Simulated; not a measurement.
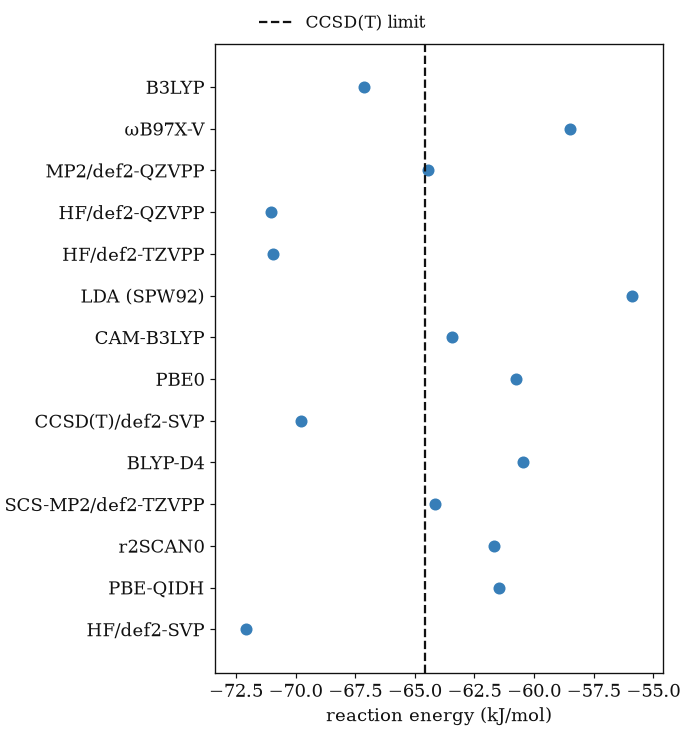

Electronic reaction energy of SiH₄SeS (S[SiH2][SeH]) + InH₃ ([InH3]) → InH₃Se ([SeH][InH2]) + SiH₄S ([SiH3]S) (SMILES in brackets) at several levels (functionals in def2-TZVPP unless a basis is named), isolated molecules at PBE0-D4 triple-zeta geometries, minima by their frequencies, no zero-point or thermal terms. The line is frozen-core CCSD(T) at the basis limit (MP2 extrapolated from triple and quadruple zeta, plus CCSD(T) less MP2 in a smaller set). PBE-QIDH holds a correlation term that converges slowly with the basis, so part of the distance to the limit is basis error. No dispersion term is added to B3LYP, CAM-B3LYP, PBE0, r2SCAN0 and PBE-QIDH. The distance of MP2/def2-QZVPP, CCSD(T)/def2-SVP, SCS-MP2/def2-TZVPP and HF/def2-SVP to the limit includes basis error. Core potentials past Kr.

Q: What do zero-point energy and temperature add?

A: Zero-point change 5.9 kJ/mol; at 298.15 K and 1 bar the CCSD(T) limit plus thermal terms gives an enthalpy of reaction of −59.7 and a free energy of −64.3 kJ/mol (harmonic PBE0-D4 modes, ideal gas).

Q: Which level comes closest to the line (CCSD(T) limit), and which misses most?

A: Closest MP2/def2-QZVPP (−64.4 kJ/mol), against −64.6 kJ/mol; farthest LDA (SPW92) (−55.9 kJ/mol).

Note: no scalar relativity up to krypton; outer-core shells are correlated without core-valence functions, which makes the correlated values less sure; spin-orbit coupling is left out, and with In it can shift these values.
